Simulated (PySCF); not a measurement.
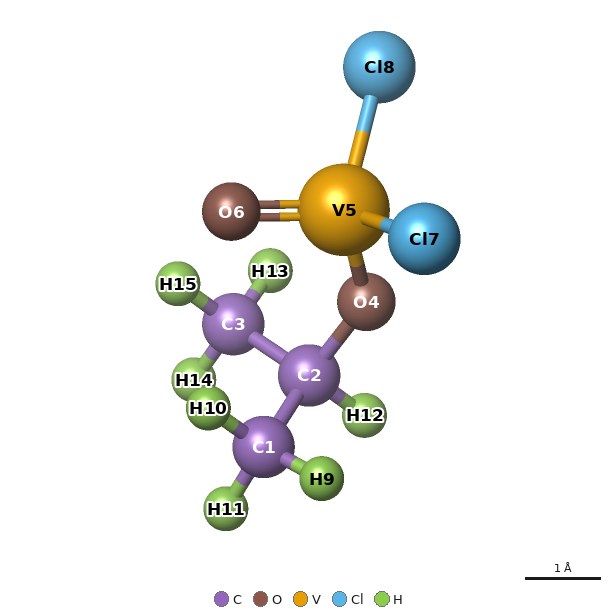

Atoms carry their numbers in the input. Charge 0, singlet. The geometry was computed by an optimisation with PBE0-D3(BJ)/def2-SVP. No frequency run is at hand to confirm it as a minimum.

What are the angles C1–C2–C3, C1–C2–H12, C2–C1–H9, C2–C1–H10, C2–C1–H11, C2–C3–H15, C3–C2–O4, C3–C2–H12, O4–V5–O6, O4–V5–Cl8, O6–V5–Cl8, Cl7–V5–Cl8?

```csv
angle,degrees
C1–C2–C3,114.0
C1–C2–H12,109.7
C2–C1–H9,110.5
C2–C1–H10,110.4
C2–C1–H11,110.2
C2–C3–H15,110.4
C3–C2–O4,109.4
C3–C2–H12,109.7
O4–V5–O6,107.8
O4–V5–Cl8,109.5
O6–V5–Cl8,108.5
Cl7–V5–Cl8,113.0
```

The PBE0-D3(BJ)/def2-SVP geometry optimisation behind this (15 atoms in its input) took 3.1 min on one thread (processor not recorded).
